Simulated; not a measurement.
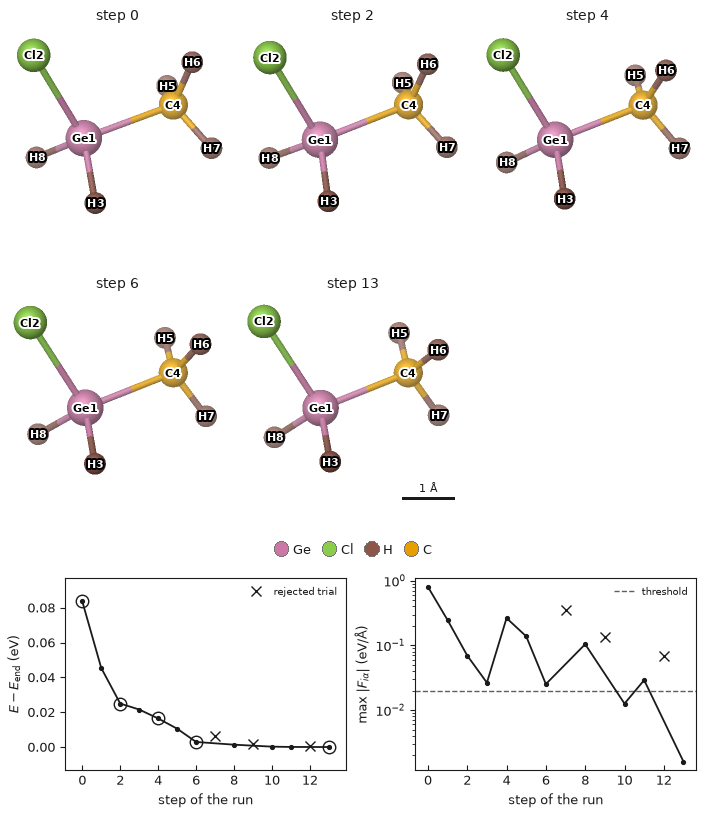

Frames of a relaxation of CH5ClGe, marked on the history of the run. Style: ball-and-stick. Shown at a tilt.

The run prepares the start of a later molecular dynamics calculation, from a guessed geometry.

Computed with RKS PBE0/def2-SVP.

Input file:
```yaml
crystal:
  periodic: [false, false, false]
  atoms:
    - { symbol: Ge, position_ang: [0.0, 0.0, 0.0] }
    - { symbol: Cl, position_ang: [0.0, 0.0, 2.22] }
    - { symbol: H, position_ang: [1.4616, 0.0, -0.5162] }
    - { symbol: C, position_ang: [-0.9232, 1.5994, -0.6527] }
    - { symbol: H, position_ang: [-1.9758, 1.3458, -0.8971] }
    - { symbol: H, position_ang: [-0.9048, 2.384, 0.1322] }
    - { symbol: H, position_ang: [-0.4128, 1.976, -1.5636] }
    - { symbol: H, position_ang: [-0.73, -1.2648, -0.5162] }
basis:
  gaussian: { orbitals: def2-SVP }
hamiltonian:
  xc: pbe0
relax:
  f_tol: 0.02
  max_steps: 40
```

Command:
```bash
dft run input.yaml --threads 2 --pin off --max-ram 3072MiB --backend cpu --events-out ev --progress --plain --runs-dir out
```

### Describe the path.

The energy falls by 0.084 eV in 10 accepted moves (13 points after the start). Largest force component: 0.8 eV/Å at the start, 0.0016 eV/Å at the end. The line search rejected the trial steps at points 7, 9, 12 of the run, counted from 0. The forces were under the threshold at step 10 (counted from 0), but the run went on from there. The atom that moves furthest after the best rigid fit is H5 (0.49 Å). By element the largest moves are H 0.49 Å, Cl 0.34 Å, Ge 0.05 Å, C 0.01 Å. Near-neighbour distances that change, for instance: Ge1–Cl2 2.220 → 2.173 Å, Ge1–C4 1.959 → 1.941 Å, Ge1–H3 1.550 → 1.538 Å, C4–H5 1.110 → 1.099 Å. Among the angles between lasting bonds that change: Cl2–Ge1–H3 109.5° → 106.5°, H3–Ge1–C4 109.5° → 112.4°. Among other motions, groups turn about Ge1–C4 by about 35°. Cost: 30 s on 2 threads of Arm Neoverse V1, with other jobs on the host, peak memory 0.19 GiB. From step 0 to 2: Cl2 moves most (0.09 Å), energy −0.059 eV. From step 2 to 4: H atoms move most (0.17 Å), energy −0.009 eV. From step 4 to 6: H atoms move most (0.14 Å), energy −0.013 eV. From step 6 to 13: H atoms move most (0.13 Å), energy −0.003 eV.

| step | E − E(0), eV | largest force component, eV/Å | note |
| --- | --- | --- | --- |
| 0 | 0.0000 | 0.8030 |  |
| 1 | -0.0382 | 0.2460 |  |
| 2 | -0.0586 | 0.0696 |  |
| 3 | -0.0621 | 0.0265 |  |
| 4 | -0.0672 | 0.2644 |  |
| 5 | -0.0731 | 0.1380 |  |
| 6 | -0.0807 | 0.0252 |  |
| 7 | -0.0775 | 0.3543 | rejected |
| 8 | -0.0822 | 0.1043 |  |
| 9 | -0.0816 | 0.1347 | rejected |
| 10 | -0.0834 | 0.0126 |  |
| 11 | -0.0835 | 0.0291 |  |
| 12 | -0.0831 | 0.0694 | rejected |
| 13 | -0.0836 | 0.0016 |  |
